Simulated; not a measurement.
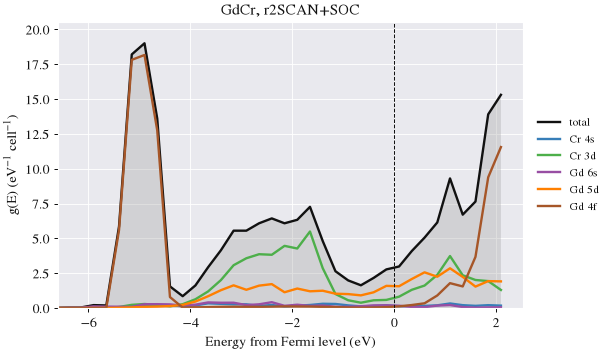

Density of states. Energies are counted from the Fermi level. The partial curves are projected on Löwdin-orthogonalised atomic shells.

The input:

```
crystal:
  lattice:
    - [2.725817, 2.725817, 5.451634]
    - [5.451634, 2.725817, 2.725817]
    - [2.725817, 5.451634, 2.725817]
  atoms:
    - { symbol: Cr, position: [0.0, 0.0, 0.0], spin: 3, spin_axis: [0.40825, 0.8165, 0.40825] }
    - { symbol: Cr, position: [0.5, 0.5, 0.5], spin: 3, spin_axis: [0.40825, 0.8165, 0.40825] }
    - { symbol: Gd, position: [0.25, 0.25, 0.25], spin: 7, spin_axis: [0.40825, 0.8165, 0.40825] }
    - { symbol: Gd, position: [0.75, 0.75, 0.75], spin: 7, spin_axis: [0.40825, 0.8165, 0.40825] }
kpoints:
  mp_grid: { grid: [6, 6, 6], shift: [0.5, 0.5, 0.5] }
magnetization:
  noncollinear: true
  spin_orbit: true
scf:
  occupations: { method: fermi_dirac, width: 0.1414 }
  lower_state_search: "off"
  max_iter: 200
hamiltonian:
  pseudopotentials: { kind: paw_fr }
  xc: r2scan
basis:
  ecutwfc: 500
  fft_grid_basis: typed
output:
  forces: true
  stress: true
  eigenvalues: true
  bader: true
  populations: true
  elf: true
  write_potential: true
  volumetric_format: npy
  dos:
    e_range: [-12, 8]
    de: 0.05
    projected: { site_lists: { Cr: [Cr], Gd: [Gd] } }
    method: { smearing: { sigma: 0.1, scheme: gaussian } }
checkpoint:
  read: saved_state
```

Metal or insulator, and how many states lie at the Fermi level?

Answer. It is a metal. The density of states at the Fermi level is about 2.9 per eV and cell (mean within 0.25 eV), or 0.72 per atom.

What carries the states at the Fermi level?

Answer. By projected weight, the states within 0.3 eV of the Fermi level are Gd 5d (60 %) and Cr 3d (25 %).

The run is magnetic, with a net spin moment of 22.2 μB a cell, so time reversal doesn't pair the spinor levels. The structure was built from a prototype or by substitution, so it need not be a known phase. The cell is at 20 GPa in this functional.

The run behind this (4 atoms in its input) took 6.3 min of wall time on 2 threads (processor not recorded). The program was a development build.
